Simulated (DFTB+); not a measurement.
# C3H5O2: geometry relaxation (part 1 of 5)

System: C3H5O2, multiplicity 2, SMILES [CH2]C(=O)OC.
Method: DFTB2, U-SCC (DFTB+ 25.1).

The run did not end well. The geometry comes from this level: GFN2-xTB.

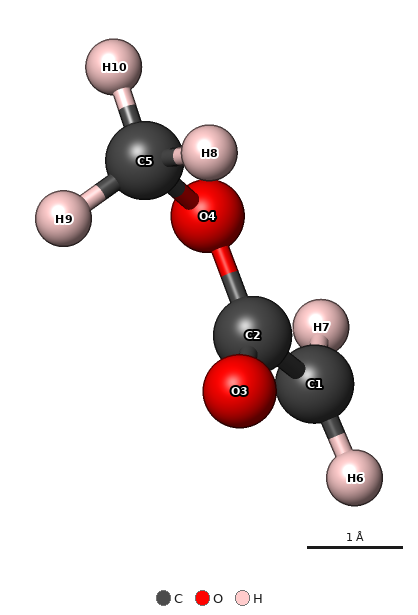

The structure as given in the input (ball-and-stick view, seen at a tilt; atoms are numbered from 1 in the order of the input).

### Outcome

```json
{"quantity": "outcome", "value": "not converged"}
{"quantity": "total energy", "value": "−13.601522 hartree"}
{"quantity": "basis functions", "value": "25"}
{"quantity": "largest force", "value": "0.001 eV/Å"}
{"quantity": "dipole moment", "value": "1.42 D"}
{"quantity": "hardware", "value": "1 thread of Intel Xeon (Granite Rapids), 16 GiB of memory available, shared host"}
{"quantity": "wall time", "value": "5.4 s (CPU time 2.2 s; the host was busy)"}
{"quantity": "peak memory", "value": "0.069 GiB"}
```

### Diagnosis

The run did not converge. Its last values aren't those of a finished run.

### The input (dftb_in.hsd)
```
Geometry = GenFormat {
  <<< "mol.gen"
}

Driver = GeometryOptimisation {
  Optimiser = Rational {}
  MaxSteps = 300
  Convergence {
    GradElem = 1e-05
  }
  AppendGeometries = Yes
}

Hamiltonian = DFTB {
  SCC = Yes
  SlaterKosterFiles = Type2FileNames {
    Prefix = "slakos/"
    Separator = ""
    Suffix = ".spl"
    LowerCaseTypeName = Yes
  }
  MaxAngularMomentum {
    C = "p"
    O = "p"
    H = "s"
  }
  SCCTolerance = 1e-09
  Filling = Fermi {
    Temperature [K] = 300
  }
  SpinPolarisation = Colinear {
    UnpairedElectrons = 1
  }
  SpinConstants {
    ShellResolvedSpin = No
    C = -0.023
    O = -0.028
    H = -0.072
  }
}

Analysis {
  PrintForces = Yes
}

Options {
  WriteResultsTag = Yes
}

ParserOptions {
  ParserVersion = 14
}
```

### File mol.gen
```
10 C
C O H
   1  1      0.029120      0.904530     -1.751840
   2  1     -0.299760      0.035520     -0.672180
   3  2     -1.163620     -0.823920     -0.688360
   4  2      0.474960      0.268040      0.418700
   5  1      0.212620     -0.556040      1.538090
   6  3     -0.511550      0.822670     -2.675340
   7  3      0.808220      1.633570     -1.636770
   8  3      0.378950     -1.606480      1.285350
   9  3     -0.825040     -0.440510      1.861460
  10  3      0.896100     -0.237390      2.320890
```

Launched with:
```bash
dftb+ > output.log
```

### What the program printed
```
|  DFTB+ development version (commit: a23bfb2)

Reading input file 'dftb_in.hsd'
Parser version: 14

--------------------------------------------------------------------------------
Reading SK-files:
./slakos/cc.spl
./slakos/co.spl
./slakos/ch.spl
./slakos/oo.spl
./slakos/oh.spl
./slakos/hh.spl
Done.

Processed input in HSD format written to 'dftb_pin.hsd'

Starting initialization...
--------------------------------------------------------------------------------
OpenMP threads:              1
Chosen random seed:          35520904
Current stacksize:           unlimited
Mode:                        Geometry optimisation relaxation
Self consistent charges:     Yes
SCC-tolerance:                 0.100000E-08
Max. scc iterations:                    100
Shell resolved Hubbard:      No
Spin polarisation:           Yes
Nr. of up electrons:            15.000000
Nr. of down electrons:          14.000000
Periodic boundaries:         No
Electronic solver:           Relatively robust
Mixer:                       Broyden mixer
Mixing parameter:                  0.200000
Nr. of chrg. vec. in memory:            100
Max. SCC-cycles:                        100
Max. nr. of geometry steps:             300
Electronic temperature:              0.950045E-03 H      0.258520E-01 eV
Initial charges:             Set automatically (system chrg:   0.000E+00)
Included shells:             C:  s, p
                             O:  s, p
                             H:  s
Spin coupling constants:     C   1(s)-1(s):  -0.230000E-01
                             C   1(s)-2(p):  -0.230000E-01
                             C   2(p)-1(s):  -0.230000E-01
                             C   2(p)-2(p):  -0.230000E-01
                             O   1(s)-1(s):  -0.280000E-01
                             O   1(s)-2(p):  -0.280000E-01
                             O   2(p)-1(s):  -0.280000E-01
                             O   2(p)-2(p):  -0.280000E-01
                             H   1(s)-1(s):  -0.720000E-01
Extra options:
                             Mulliken analysis
                             Force calculation
Force type                   original

--------------------------------------------------------------------------------

***  Geometry step: 0

 iSCC Total electronic   Diff electronic      SCC error
    1   -0.13903187E+02    0.00000000E+00    0.76748366E+00
    2   -0.13586782E+02   -0.13903187E+02    0.11693056E+01
    3   -0.13946007E+02    0.31640517E+00    0.16419061E+00
    4   -0.13946736E+02   -0.35922525E+00    0.13474520E+00
    5   -0.13947410E+02   -0.72897995E-03    0.39582750E-01
    6   -0.13947424E+02   -0.67424799E-03    0.15143104E-01
    7   -0.13947480E+02   -0.13908948E-04    0.35302526E-02
    8   -0.13947481E+02   -0.55352145E-04    0.17417137E-02
    9   -0.13947481E+02   -0.11734589E-05    0.37092359E-03
   10   -0.13947481E+02   -0.38249241E-06    0.65788637E-04
   11   -0.13947481E+02   -0.24572888E-07    0.48233814E-04
   12   -0.13947481E+02   -0.21321256E-09    0.51757674E-05
   13   -0.13947481E+02   -0.11491252E-09    0.17456133E-05
   14   -0.13947481E+02    0.10171419E-10    0.14441520E-05
   15   -0.13947481E+02   -0.18776092E-11    0.15480015E-05
   16   -0.13947481E+02   -0.48352433E-11    0.44204943E-07
   17   -0.13947481E+02    0.24904523E-11    0.15352093E-07
   18   -0.13947481E+02    0.72830630E-13    0.80286569E-07
   19   -0.13947481E+02   -0.11013412E-12    0.11865338E-07
   20   -0.13947481E+02    0.15987212E-12    0.71239037E-09

Total Energy:                      -13.5972900499 H         -370.0011 eV
Extrapolated to 0K:                -13.5972900677 H         -370.0011 eV
Total Mermin free energy:          -13.5972900854 H         -370.0011 eV
Force related energy:              -13.5972900854 H         -370.0011 eV

total energy  -1.3597290E+01 H       energy change -1.3597290E+01 H
gradient norm  5.0104286E-02 H/a0    max. gradient  2.2425005E-02 H/a0
step length    0.0000000E+00 a0      max. step      0.0000000E+00 a0

--------------------------------------------------------------------------------

***  Geometry step: 1

 iSCC Total electronic   Diff electronic      SCC error
    1   -0.13926930E+02    0.00000000E+00    0.17769500E-01
    2   -0.13926943E+02    0.20551525E-01    0.12165339E-01
    3   -0.13926948E+02   -0.13714404E-04    0.30887302E-02
    4   -0.13926949E+02   -0.40257174E-05    0.17351856E-02
    5   -0.13926949E+02   -0.13272909E-05    0.45965483E-03
    6   -0.13926949E+02   -0.41387734E-06    0.23371833E-03
    7   -0.13926949E+02   -0.10674675E-07    0.96850171E-04
    8   -0.13926949E+02   -0.39127457E-08    0.80523375E-05
    9   -0.13926949E+02   -0.10783605E-08    0.55321930E-05
   10   -0.13926949E+02   -0.16340707E-10    0.15640108E-05
   11   -0.13926949E+02   -0.88569152E-11    0.29791778E-06
   12   -0.13926949E+02    0.13269386E-11    0.54049210E-07
   13   -0.13926949E+02    0.62172489E-13    0.41963457E-07
   14   -0.13926949E+02   -0.12434498E-12    0.42661914E-08
   15   -0.13926949E+02    0.26645353E-13    0.51297788E-09

Total Energy:                      -13.5990582051 H         -370.0492 eV
Extrapolated to 0K:                -13.5990582345 H         -370.0492 eV
Total Mermin free energy:          -13.5990582639 H         -370.0492 eV
Force related energy:              -13.5990582639 H         -370.0492 eV

total energy  -1.3599058E+01 H       energy change -1.7681785E-03 H
gradient norm  2.7883427E-02 H/a0    max. gradient  1.1560849E-02 H/a0
step length    4.9979130E-02 a0      max. step      2.2368990E-02 a0

--------------------------------------------------------------------------------

***  Geometry step: 2

 iSCC Total electronic   Diff electronic      SCC error
    1   -0.13909790E+02    0.00000000E+00    0.14079727E-01
    2   -0.13909896E+02    0.17159289E-01    0.70517648E-02
    3   -0.13909915E+02   -0.10568096E-03    0.48053653E-02
    4   -0.13909916E+02   -0.19065354E-04    0.13284480E-02
    5   -0.13909916E+02   -0.10739590E-05    0.50475198E-03
    6   -0.13909916E+02   -0.40973663E-06    0.22716555E-03
    7   -0.13909916E+02   -0.17901250E-07    0.65196656E-04
    8   -0.13909916E+02   -0.87299519E-08    0.23117669E-04
    9   -0.13909916E+02   -0.49676530E-09    0.97692762E-05
   10   -0.13909916E+02   -0.12181367E-09    0.14441691E-05
   11   -0.13909916E+02   -0.16994406E-10    0.42243539E-06
   12   -0.13909916E+02    0.76916251E-12    0.32249939E-06
   13   -0.13909916E+02   -0.38191672E-12    0.71156954E-07
   14   -0.13909916E+02   -0.14210855E-13    0.70127413E-08
   15   -0.13909916E+02   -0.21316282E-13    0.36145185E-08
   16   -0.13909916E+02    0.35527137E-14    0.16585990E-08
   17   -0.13909916E+02    0.88817842E-14    0.17408258E-09

Total Energy:                      -13.6001418948 H         -370.0787 eV
Extrapolated to 0K:                -13.6001419064 H         -370.0787 eV
Total Mermin free energy:          -13.6001419179 H         -370.0787 eV
Force related energy:              -13.6001419179 H         -370.0787 eV

total energy  -1.3600142E+01 H       energy change -1.0836540E-03 H
gradient norm  1.4103019E-02 H/a0    max. gradient  7.2524912E-03 H/a0
step length    6.4197638E-02 a0      max. step      2.8667829E-02 a0

--------------------------------------------------------------------------------

***  Geometry step: 3

 iSCC Total electronic   Diff electronic      SCC error
    1   -0.13904422E+02    0.00000000E+00    0.47051870E-02
    2   -0.13904436E+02    0.54939628E-02    0.30034272E-02
    3   -0.13904438E+02   -0.13533441E-04    0.24264574E-02
    4   -0.13904438E+02   -0.23034046E-05    0.58069269E-03
    5   -0.13904438E+02   -0.19170149E-06    0.17162901E-03
    6   -0.13904438E+02   -0.55463712E-07    0.84064750E-04
    7   -0.13904438E+02   -0.40822812E-09    0.20600020E-04
    8   -0.13904438E+02   -0.13279742E-08    0.33096423E-05
    9   -0.13904438E+02   -0.88645535E-10    0.16453933E-05
   10   -0.13904438E+02    0.51159077E-12    0.58644336E-06
   11   -0.13904438E+02   -0.21334046E-11    0.20193599E-06
   12   -0.13904438E+02    0.30375702E-12    0.40263551E-07
   13   -0.13904438E+02   -0.11368684E-12    0.33715541E-07
   14   -0.13904438E+02    0.15987212E-13    0.30406024E-08
   15   -0.13904438E+02   -0.10658141E-13    0.88707575E-09

Total Energy:                      -13.6004020727 H         -370.0858 eV
Extrapolated to 0K:                -13.6004020806 H         -370.0858 eV
Total Mermin free energy:          -13.6004020885 H         -370.0858 eV
Force related energy:              -13.6004020885 H         -370.0858 eV

total energy  -1.3600402E+01 H       energy change -2.6017054E-04 H
gradient norm  1.1849679E-02 H/a0    max. gradient  5.3781093E-03 H/a0
step length    3.0667109E-02 a0      max. step      1.5426100E-02 a0

--------------------------------------------------------------------------------

***  Geometry step: 4

 iSCC Total electronic   Diff electronic      SCC error
    1   -0.13900159E+02    0.00000000E+00    0.36579049E-02
    2   -0.13900166E+02    0.42797917E-02    0.31183312E-02
    3   -0.13900167E+02   -0.71358561E-05    0.24544458E-02
    4   -0.13900167E+02   -0.12511201E-05    0.50974924E-03
    5   -0.13900167E+02   -0.10806091E-06    0.13033730E-03
    6   -0.13900167E+02   -0.33319839E-07    0.61404572E-04
    7   -0.13900167E+02   -0.38433257E-10    0.12248214E-04
    8   -0.13900167E+02   -0.93139718E-09    0.26976025E-05
    9   -0.13900167E+02   -0.46004089E-10    0.13539479E-05
   10   -0.13900167E+02    0.72297723E-12    0.54691239E-06
   11   -0.13900167E+02   -0.81712415E-12    0.14569225E-06
   12   -0.13900167E+02   -0.81712415E-13    0.31636923E-07
   13   -0.13900167E+02    0.12434498E-13    0.14647397E-07
   14   -0.13900167E+02   -0.35527137E-14    0.26662912E-08
   15   -0.13900167E+02    0.00000000E+00    0.75806161E-09

Total Energy:                      -13.6006637790 H         -370.0929 eV
Extrapolated to 0K:                -13.6006637849 H         -370.0929 eV
Total Mermin free energy:          -13.6006637907 H         -370.0929 eV
Force related energy:              -13.6006637907 H         -370.0929 eV

total energy  -1.3600664E+01 H       energy change -2.6170227E-04 H
gradient norm  1.1122544E-02 H/a0    max. gradient  3.8525574E-03 H/a0
step length    4.0579845E-02 a0      max. step      2.1874519E-02 a0

--------------------------------------------------------------------------------

***  Geometry step: 5

 iSCC Total electronic   Diff electronic      SCC error
    1   -0.13897994E+02    0.00000000E+00    0.23813386E-02
    2   -0.13897995E+02    0.21730377E-02    0.20653506E-02
    3   -0.13897995E+02   -0.81006733E-06    0.12144369E-02
    4   -0.13897995E+02   -0.17418920E-06    0.27086346E-03
    5   -0.13897995E+02   -0.42889729E-07    0.54898365E-04
    6   -0.13897995E+02   -0.82437985E-08    0.21804667E-04
    7   -0.13897995E+02   -0.45551474E-09    0.11311641E-04
    8   -0.13897995E+02   -0.78562934E-10    0.17687204E-05
    9   -0.13897995E+02   -0.31137759E-10    0.66536360E-06
   10   -0.13897995E+02    0.71764816E-12    0.34207939E-06
   11   -0.13897995E+02   -0.11901591E-12    0.77133202E-07
   12   -0.13897995E+02   -0.17763568E-13    0.79584120E-08
   13   -0.13897995E+02   -0.17763568E-14    0.17087843E-08
   14   -0.13897995E+02    0.17763568E-14    0.50854343E-09

Total Energy:                      -13.6009004294 H         -370.0993 eV
Extrapolated to 0K:                -13.6009004351 H         -370.0993 eV
Total Mermin free energy:          -13.6009004408 H         -370.0993 eV
Force related energy:              -13.6009004408 H         -370.0993 eV

total energy  -1.3600900E+01 H       energy change -2.3665001E-04 H
gradient norm  1.0147244E-02 H/a0    max. gradient  3.6018998E-03 H/a0
step length    4.7124185E-02 a0      max. step      2.4545888E-02 a0

--------------------------------------------------------------------------------

***  Geometry step: 6

 iSCC Total electronic   Diff electronic      SCC error
    1   -0.13898380E+02    0.00000000E+00    0.15446761E-02
    2   -0.13898380E+02   -0.38459354E-03    0.87281179E-03
    3   -0.13898380E+02   -0.51434134E-06    0.72079565E-03
    4   -0.13898380E+02   -0.12668174E-06    0.11354994E-03
    5   -0.13898380E+02   -0.19433601E-07    0.18128179E-04
    6   -0.13898380E+02   -0.16242190E-08    0.10957688E-04
    7   -0.13898380E+02   -0.36713743E-10    0.38224474E-05
    8   -0.13898380E+02   -0.13576695E-10    0.72237325E-06
    9   -0.13898380E+02   -0.24140689E-11    0.32053188E-06
   10   -0.13898380E+02   -0.84376950E-12    0.57685094E-07
   11   -0.13898380E+02    0.16342483E-12    0.24790495E-07
   12   -0.13898380E+02   -0.17763568E-14    0.74303044E-08
   13   -0.13898380E+02   -0.26645353E-13    0.14813650E-08
   14   -0.13898380E+02    0.35527137E-14    0.22173574E-09

Total Energy:                      -13.6010648313 H         -370.1038 eV
Extrapolated to 0K:                -13.6010648382 H         -370.1038 eV
Total Mermin free energy:          -13.6010648450 H         -370.1038 eV
Force related energy:              -13.6010648450 H         -370.1038 eV

total energy  -1.3601065E+01 H       energy change -1.6440428E-04 H
gradient norm  8.1058445E-03 H/a0    max. gradient  3.0052282E-03 H/a0
step length    4.1435246E-02 a0      max. step      2.0054837E-02 a0

--------------------------------------------------------------------------------

***  Geometry step: 7

 iSCC Total electronic   Diff electronic      SCC error
    1   -0.13900104E+02    0.00000000E+00    0.14881638E-02
    2   -0.13900105E+02   -0.17240898E-02    0.95428466E-03
    3   -0.13900105E+02   -0.59102131E-06    0.61937426E-03
    4   -0.13900105E+02   -0.12520788E-06    0.11903421E-03
    5   -0.13900105E+02   -0.16726720E-07    0.27080090E-04
    6   -0.13900105E+02   -0.28334650E-08    0.11960840E-04
    7   -0.13900105E+02   -0.17857005E-09    0.85314143E-05
    8   -0.13900105E+02    0.68389738E-12    0.12979848E-05
    9   -0.13900105E+02   -0.40714099E-11    0.33163238E-06
   10   -0.13900105E+02   -0.30198066E-12    0.86470012E-07
   11   -0.13900105E+02   -0.17763568E-12    0.56061517E-07
   12   -0.13900105E+02   -0.39079850E-13    0.14317455E-07
   13   -0.13900105E+02    0.58619776E-13    0.17466577E-08
   14   -0.13900105E+02    0.35527137E-14    0.35230818E-09

Total Energy:                      -13.6011585054 H         -370.1064 eV
Extrapolated to 0K:                -13.6011585138 H         -370.1064 eV
Total Mermin free energy:          -13.6011585222 H         -370.1064 eV
Force related energy:              -13.6011585222 H         -370.1064 eV

total energy  -1.3601159E+01 H       energy change -9.3677128E-05 H
gradient norm  6.4537930E-03 H/a0    max. gradient  2.7471187E-03 H/a0
step length    2.7404413E-02 a0      max. step      1.1012540E-02 a0

--------------------------------------------------------------------------------

***  Geometry step: 8
```
